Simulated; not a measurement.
## Single-point calculation, with input and output: ZnSe

ZnSe (P6₃/mmc, 4 atoms in the cell), computed with DFT, r2SCAN, plane waves, PAW, no spin polarisation.

The structure was built on a prototype by a generator. The geometry comes from this level: r2SCAN. It belongs to a series of runs on one base structure; here: scf.mixing.ndim = 30. Figures and captions count atoms from 1; the log counts them from 0 in places.

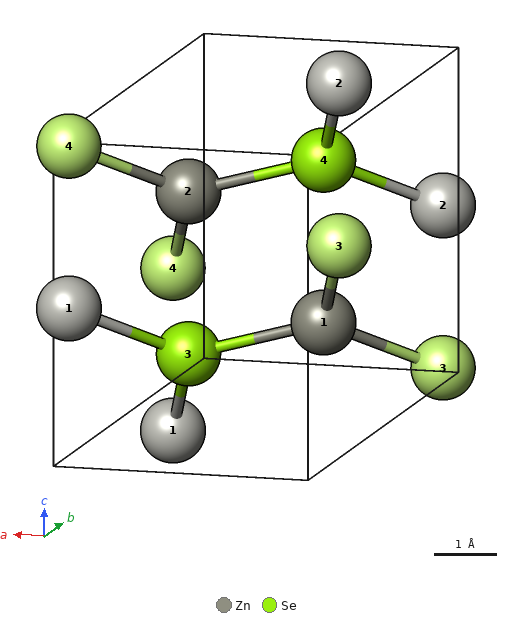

*The structure as given in the input (ball-and-stick view of the cell of the calculation, seen at an oblique angle; neighbours outside the cell are drawn fainter; atoms are numbered from 1 in the order of the input). An atom can appear more than once, as a periodic image.*

Near neighbours in the periodic cell (some may lie outside the picture): Zn has 3 Se at 2.40 Å; Se has 3 Zn at 2.40 Å.

## Input file
```yaml
crystal:
  lattice:
    - [4.1513888435, 0.0, 0.0]
    - [-2.0756944217, 3.5952081994, 0.0]
    - [0.0, 0.0, 6.1747441882]
  atoms:
    - { symbol: Zn, position: [0.3333333333, 0.6666666667, 0.25] }
    - { symbol: Zn, position: [0.6666666667, 0.3333333333, 0.75] }
    - { symbol: Se, position: [0.6666666667, 0.3333333333, 0.25] }
    - { symbol: Se, position: [0.3333333333, 0.6666666667, 0.75] }
kpoints:
  mp_grid: { grid: [6, 6, 4] }
hamiltonian:
  xc: r2scan
scf:
  occupations: { method: fixed }
  n_extra_bands: 5
  mixing: { ndim: 30 }
  max_iter: 64
output:
  forces: true
  stress: true
  eigenvalues: true
```

Machine: 4 threads of Arm Neoverse V1, 112 GiB of memory available, shared host.

Command:
```bash
dft run input.yaml --threads 4 --pin off --max-ram 3686MiB --backend cpu --events-out ev --progress --plain --runs-dir out
```

## The program's output
```
scf.n_extra_bands = 5 over 28 filled bands (N_el = 56.0): the run solves 33 bands
Engine: dft, aarch64-unknown-linux-gnu
Pseudopotentials: kind: paw
Pseudopotential: Zn, paw, valence charge 12, recommended cutoff 500 eV (meta_gga), Zn.paw
Pseudopotential: Se, paw, valence charge 16, recommended cutoff 500 eV (meta_gga), Se.paw
Functional definition: r2SCAN
  parameter k0 = 0.174
  parameter k1 = 0.065
  parameter a1 = 4.9479
  exchange = r2scan_x(k0 = k0, k1 = k1, a1 = a1)
  correlation = r2scan_c
Crystal: 4 atoms, lattice volume = 92.159 Å³
Basis set: ecut = 500 eV, 2345 PW (Γ), exchange–correlation on 128×128×192 points (64 copies of the dense FFT grid, shifted against one another)
Bands: 33, of which v1, the nominal top of the filled ones, is band 28 counted from 1 (27 counted from 0)
Symmetry: 24 space group operations
Space group: P63/mmc (ITA 194), of the structure as read, at distance tolerance 4.5e-5 Å
k-points: 21 of 144
Non-local potential: Zn, projectors of the file, l = 0: 2, l = 1: 2, l = 2: 3, l = 3: 1
Non-local potential: Se, projectors of the file, l = 0: 2, l = 1: 2, l = 2: 3, l = 3: 1
PAW form: soft (Blöchl's): semilocal exchange-correlation on the pseudo side does not see the compensation charge
PAW frozen core: Zn, regenerated for the run's functional (the file was generated under x = pbe(κ = 0.804, μ = 0.2195149727645171), c = pbe(β = 0.06672455060314922))
PAW frozen core: Se, regenerated for the run's functional (the file was generated under x = pbe(κ = 0.804, μ = 0.2195149727645171), c = pbe(β = 0.06672455060314922))
PAW one-centre angular grid: Zn, 590 points (default); XC on 261 of its mesh's 2673 points in the sphere
PAW one-centre angular grid: Se, 590 points (default); XC on 160 Gauss nodes
Initial density: superposition of atomic densities (neutral atoms: chi_scale 0, normalization atom), corrected by the library's trained network
Initial wavefunctions: pseudopotential atomic-orbital guess
Functional: x = r2scan, c = r2scan; τ floored in thin density (d = 2e-4 eV/Å³)
SCF iter   1: F=—  HF=-17610.223987 eV  |F-HF|=—  |Δ(HF+E_count)|=         —  Δρ=1.40e-2  dr2=8.48e-2  dr2_τ=1.23e-2  ethr=1.77e-3  ⟨swp⟩=4.8  Hψ=2577  notcnv=0  defer=62
preconditioner: auto → none  [insulator: Δε(μ)=0.806 eV  Ē_g=11.408 eV  n_scr=22 (ndim 30)  ℏωp=23.2 eV  f_vac=0.120  ε∞_Penn≈5.1]
SCF iter   2: F=—  HF=-17610.221340 eV  |F-HF|=—  |Δ(HF+E_count)|=   2.65e-3  Δρ=2.73e-3  dr2=8.54e-3  dr2_τ=3.85e-4  ethr=1.51e-4  ⟨swp⟩=2.2  Hψ=1252  notcnv=0  defer=62
SCF iter   3: F=—  HF=-17610.216208 eV  |F-HF|=—  |Δ(HF+E_count)|=   5.13e-3  Δρ=2.76e-3  dr2=3.04e-3  dr2_τ=3.07e-5  ethr=1.52e-5  ⟨swp⟩=2.5  Hψ=1068  notcnv=0  defer=62
SCF iter   4: F=—  HF=-17610.216510 eV  |F-HF|=—  |Δ(HF+E_count)|=   3.02e-4  Δρ=7.00e-4  dr2=2.86e-4  dr2_τ=1.02e-5  ethr=5.43e-6  ⟨swp⟩=2.3  Hψ=1209  notcnv=0  defer=62
SCF iter   5: F=—  HF=-17610.216496 eV  |F-HF|=—  |Δ(HF+E_count)|=   1.42e-5  Δρ=5.27e-5  dr2=9.83e-7  dr2_τ=4.20e-8  ethr=5.11e-7  ⟨swp⟩=2.0  Hψ=1281  notcnv=0  defer=62
SCF iter   6: F=—  HF=-17610.216498 eV  |F-HF|=—  |Δ(HF+E_count)|=   2.35e-6  Δρ=2.07e-5  dr2=2.39e-7  dr2_τ=1.78e-9  ethr=1.79e-10  ⟨swp⟩=9.8  Hψ=3869  notcnv=0
SCF iter   7: F=-17610.216498 eV  HF=-17610.216498 eV  |F-HF|=1.36e-9  |Δ(HF+E_count)|=   4.03e-8  Δρ=2.64e-6  dr2=3.88e-9  dr2_τ=2.03e-10  ethr=1.79e-10  ⟨swp⟩=4.2  Hψ=2393  notcnv=0
SCF 1 converged in 7 iterations: F = -17610.216498 eV  dr2 = 3.88e-9
  greatest PAW one-centre occupation: 1.000 electrons in one spin orbital (limit 2), on the Se atom at site 3 (counted from 0), in its partial waves of l = 2
```

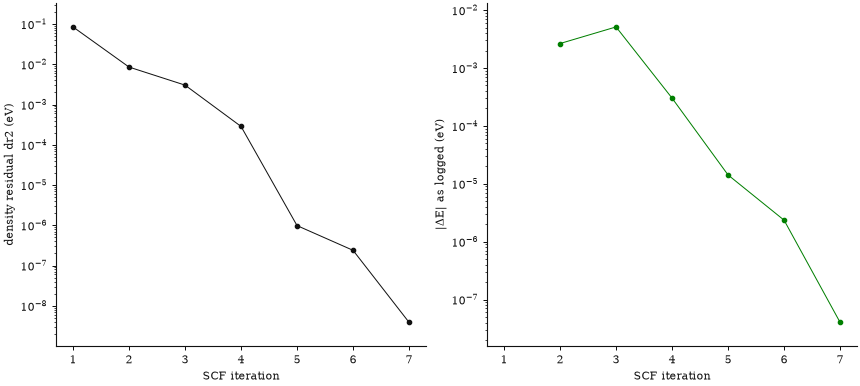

*Convergence of the self-consistent field: density residual dr2 and size of the energy change against the SCF iteration.*

The residual falls at every step.

```
SCF converged after 7 iterations
Free energy (F): -17610.216498 eV
Harris-Foulkes:  -17610.216498 eV  (|F-HF|=1.36e-9)
Internal energy: -17610.216498 eV  (E = F + TS)
E sigma→0 (E₀):  -17610.216498 eV
Fermi energy:    6.685581 eV
--- Per-component energies (eV) ---
  E_band       = -805.900413
  E_kinetic    = 498.883401
  E_local      = -8836.476557  (includes V_loc(G=0)·N_el)
  E_nonlocal   = 46.842275
  E_hartree    = 4098.189047
  E_xc         = -443.743457
  E_vxc        = -317.352286  (∫ρ·V_xc dr)
  E_paw        = -7552.073051  (= ΣΔE_a)
  E_vpaw       = -410.145530  (= ΣTr[D̂ρ^β])
  E_aug_tail   = -0.000528  (compensation charges beyond the density's cutoff)
  E_vtau       = 15.969002  (kinetic-family band-sum trace: ∫τ·v_τ [+ j·A + Jᵃ·Aᵃ] dr)
  E_ewald      = -5417.942849
  E_core_change = -3.894778  (= ΣΔE_core)
  E_smearing   = -0.000000  (= −TS)
  E_closure    = -0.000000  (closes the sum)
  Σ components = -17610.216498   (vs F -17610.216498, Δ=0.00e0)
--- Forces (eV/Å), atoms counted from 1 ---
  atom   1  Zn     0.00000000    -0.00000000     0.00000000
  atom   2  Zn    -0.00000000     0.00000000     0.00000000
  atom   3  Se     0.00000000     0.00000000     0.00000000
  atom   4  Se    -0.00000000    -0.00000000     0.00000000
  max |Σ_I F_I| component: 4.16e-17 eV/Å
--- Stress (GPa, compression-positive) ---
       -0.013346      -0.000000       0.000000
       -0.000000      -0.013346       0.000000
        0.000000       0.000000       0.030987
  P = ⅓ Tr σ = 0.0014 GPa (0.014 kbar)
--- Band table (eV; the first three rows and the last of 21) ---
  k-point 0: bands = ["-41.1500", "-41.1500", "-41.1500", "-41.1500", "-41.0705", "-41.0705", "-41.0701", "-41.0701", "-41.0516", "-41.0516", "-7.2900", "-6.3974", "-0.6044", "-0.6044", "-0.5823", "-0.5823", "-0.1702", "-0.1628", "-0.1628", "-0.0928", "-0.0928", "0.1543", "2.2426", "5.1698", "5.1698", "5.9829", "5.9829", "6.6856", "7.5278", "8.1373", "12.0976", "12.0976", "13.4422"]
  k-point 1: bands = ["-41.1500", "-41.1500", "-41.1500", "-41.1500", "-41.0705", "-41.0705", "-41.0702", "-41.0702", "-41.0516", "-41.0516", "-7.1730", "-6.5438", "-0.6040", "-0.6040", "-0.5888", "-0.5888", "-0.1778", "-0.1499", "-0.1499", "-0.1007", "-0.1007", "-0.0038", "2.8453", "5.2834", "5.2834", "5.5879", "5.8589", "5.8589", "7.8631", "9.0183", "12.1502", "12.1502", "13.0649"]
  k-point 2: bands = ["-41.1500", "-41.1500", "-41.1500", "-41.1500", "-41.0703", "-41.0703", "-41.0703", "-41.0703", "-41.0516", "-41.0516", "-6.8730", "-6.8730", "-0.5994", "-0.5994", "-0.5994", "-0.5994", "-0.1535", "-0.1535", "-0.1229", "-0.1229", "-0.1229", "-0.1229", "4.1232", "4.1232", "5.5657", "5.5657", "5.5657", "5.5657", "8.7633", "8.7633", "12.4671", "12.4671", "12.4671"]
  k-point 20: bands = ["-41.1500", "-41.1500", "-41.1500", "-41.1500", "-41.0704", "-41.0704", "-41.0704", "-41.0704", "-41.0514", "-41.0514", "-6.2492", "-6.2492", "-0.3973", "-0.3973", "-0.2930", "-0.2930", "-0.2904", "-0.2904", "-0.1626", "-0.1626", "0.0911", "0.0911", "1.4142", "1.4142", "2.9045", "2.9045", "6.0997", "6.0997", "10.8487", "10.8487", "12.8335", "12.8335", "13.5804"]
```

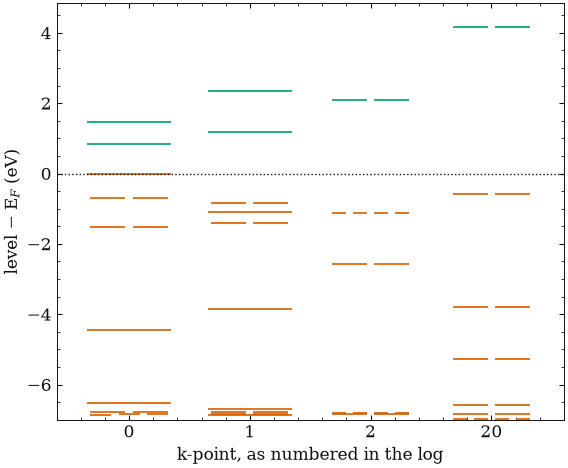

*Kohn–Sham levels near the Fermi level (dotted) at the few k-points that the log prints; levels within 0.02 eV of each other stand side by side.*

Among these points the highest filled and lowest empty levels are 0.84 eV apart, which is the gap on the mesh.

## Results in brief

```csv
quantity,value
outcome,converged
space group (tolerance 0.01 Å),P6₃/mmc (194)
electrons treated,56
free energy,−17610.2165 eV
Fermi energy,6.686 eV
gap on the k-point mesh,0.84 eV
pressure,0.00 GPa
largest force (length of the vector),under 0.001 eV/Å
wall time,3.4 s (CPU time 12 s)
peak memory,0.64 GiB
```

## Notes

Settings chosen away from the usual ones: scf.mixing.ndim = 30.
